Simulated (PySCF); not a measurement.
## Electronic structure of C6H9FOSi (SMILES C[SiH](C)c1occc1F) in real space

| atom | x (Å) | y (Å) | z (Å) |
| --- | --- | --- | --- |
| C | -2.1006 | 1.2730 | -0.0534 |
| Si | -1.1055 | -0.1982 | 0.5549 |
| C | -1.5706 | -1.7827 | -0.3328 |
| C | 0.7170 | 0.1135 | 0.2576 |
| O | 1.3215 | 1.1966 | 0.8363 |
| C | 2.6117 | 1.2221 | 0.4756 |
| C | 2.9120 | 0.1727 | -0.3433 |
| C | 1.6835 | -0.5302 | -0.4727 |
| F | 1.5070 | -1.6299 | -1.1880 |
| H | -3.1706 | 1.1439 | 0.1739 |
| H | -1.9898 | 1.3964 | -1.1418 |
| H | -1.7580 | 2.1997 | 0.4323 |
| H | -1.3153 | -0.3463 | 2.0307 |
| H | -2.6430 | -1.9950 | -0.2016 |
| H | -1.3636 | -1.7035 | -1.4108 |
| H | -1.0003 | -2.6384 | 0.0582 |
| H | 3.2092 | 2.0406 | 0.8705 |
| H | 3.8690 | -0.0733 | -0.7958 |

Geometry: PBE0-D3(BJ)/def2-SVP.

Method: PBE0/pcSseg-1, SCF density, gas phase, non-relativistic in PySCF.

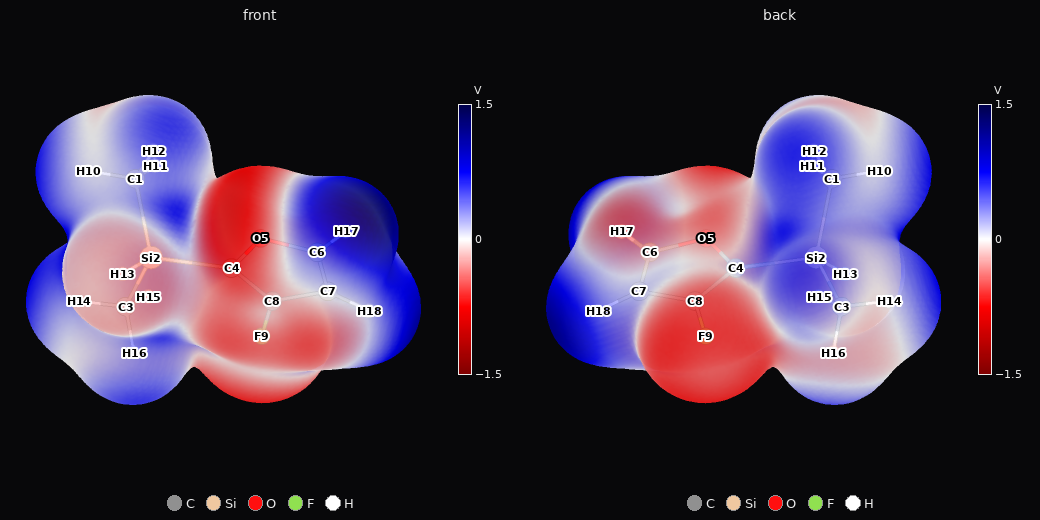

Figure 1. The molecular electrostatic potential painted on the density surface at 0.002 e/bohr³, seen from the front and from behind; the colour scale runs from red (negative) to blue (positive).

Question: Where is the surface potential most negative and most positive?

Answer: The most negative region (about −0.8 V, or −18 kcal/mol for a unit charge) lies over O5, the most positive (about +1.3 V, or +30 kcal/mol for a unit charge) over H17.

Question: What dipole moment does the calculation give?

Answer: Its dipole moment is 0.84 D.

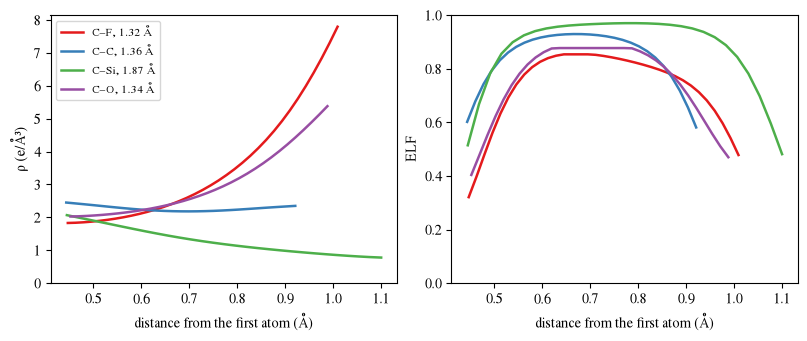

Figure 2. Total electron density and electron localisation function along straight lines between neighbouring atoms. The curves leave out the atomic cores.

Question: What kind of bonding do the profiles show?

Answer: C–F (1.32 Å): ρ is about 2.4 e/Å³ halfway; the ELF peaks at about 0.85 between the atoms (a shared but strongly polarised pair).
C–C (1.36 Å): ρ at the midpoint is about 2.2 e/Å³; the ELF peaks at about 0.95 between the atoms (a covalent bond).
C–Si (1.87 Å): the density is about 0.94 e/Å³ at the midpoint; the ELF peaks at about 1 between the atoms; a shared electron pair.
C–O (1.34 Å): ρ is about 2.4 e/Å³ halfway; the ELF peaks at about 0.90 between the atoms; a shared but strongly polarised pair.

Timing: the PBE0/pcSseg-1 NMR shielding run behind this (18 atoms in its input) needed 85 s on one thread of Arm Neoverse N1, with a peak memory of 0.96 GiB. The host was shared with other jobs, which can slow a run.
